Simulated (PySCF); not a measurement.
Atomic calculation, with input and output: Pt²⁺

System: Pt²⁺, configuration 1s2 2s2 2p6 3s2 3p6 3d10 4s2 4p6 4d10 4f14 5s2 5p6 5d7 6p1, multiplicity 5.
Method: unrestricted PBE0, def2-TZVPPD with ECP60, scalar-relativistic core potential (PySCF).

### Key numbers

```tsv
quantity	value
outcome	converged
total energy (valence electrons, under a core potential)	−117.791484 hartree
⟨S²⟩	6.001
⟨L²⟩	13.69
SCF iterations	10
hardware	1 CPU thread, shared host
CPU time	1.7 s (integrals apart)
```

### Remarks

The driver held the occupations shell by shell, and empty s levels lie below the filled 6p. This is not the ground configuration of the species. ⟨L²⟩ departs from that of the intended term, so the determinant mixes terms.

### The input
```python
from pyscf import gto, scf, dft, mp, cc
mol = gto.M(atom="Pt 0 0 0", charge=2, spin=4, symmetry="D2h",
            basis="def2-TZVPPD",
            ecp="def2-TZVPPD")
mf = dft.UKS(mol, xc="PBE0")
mf.irrep_nelec = {'Ag': (3, 2), 'B1g': (1, 1), 'B2g': (1, 0), 'B3g': (1, 0), 'B1u': (1, 1), 'B2u': (2, 1), 'B3u': (1, 1)}
mf.kernel()
```

The script is an equivalent of what the driver set up; the driver started from orbitals of its own, so the log can be shorter than this script's would be, and it computed the properties (radii, ⟨L²⟩, response) afterwards. It held the occupations shell by shell, which the script's counts by irreducible representation don't always enforce.

### Output (extracts)
```
damping factor = 0
level_shift factor = 0
DIIS = <class 'pyscf.scf.diis.CDIIS'>
diis_start_cycle = 1
diis_space = 10
diis_damp = 0
SCF conv_tol = 1e-09
SCF conv_tol_grad = None
number electrons alpha = 10  beta = 6
XC functionals = PBE0
    C. Adamo and V. Barone.,  J. Chem. Phys. 110, 6158 (1999)
    M. Ernzerhof and G. E. Scuseria.,  J. Chem. Phys. 110, 5029 (1999)
cycle= 1 E= -117.790259879503  delta_E= -0.00835  |g|= 0.0198  |ddm|= 0.284
cycle= 2 E= -117.790823049882  delta_E= -0.000563  |g|= 0.00746  |ddm|= 0.0565
cycle= 3 E= -117.791122544537  delta_E= -0.000299  |g|= 0.00656  |ddm|= 0.0337
cycle= 4 E= -117.791301358948  delta_E= -0.000179  |g|= 0.00446  |ddm|= 0.0265
cycle= 5 E= -117.791479806046  delta_E= -0.000178  |g|= 0.00137  |ddm|= 0.0576
cycle= 6 E= -117.791482753755  delta_E= -2.95e-06  |g|= 0.000463  |ddm|= 0.00455
cycle= 7 E= -117.791483841801  delta_E= -1.09e-06  |g|= 0.000197  |ddm|= 0.00435
cycle= 8 E= -117.791483903884  delta_E= -6.21e-08  |g|= 7.81e-05  |ddm|= 0.000992
cycle= 9 E= -117.79148391074  delta_E= -6.86e-09  |g|= 1.24e-05  |ddm|= 0.000437
cycle= 10 E= -117.791483911003  delta_E= -2.63e-10  |g|= 2.16e-06  |ddm|= 7.24e-05
converged SCF energy = -117.791483911003  <S^2> = 6.0012149  2S+1 = 5.0004859
```

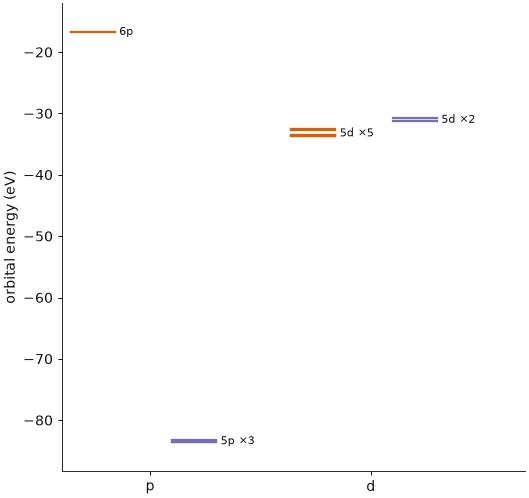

Figure 1. Orbital energies of the mean field, from the top down to −83.6 eV, by angular momentum, α spin at the left of each column and β at the right; ×n counts the orbitals under one label. Empty levels that the record names by l alone aren't drawn. The highest filled orbital is 6p α at −16.8 eV, the lowest empty one d β at −26.5 eV.
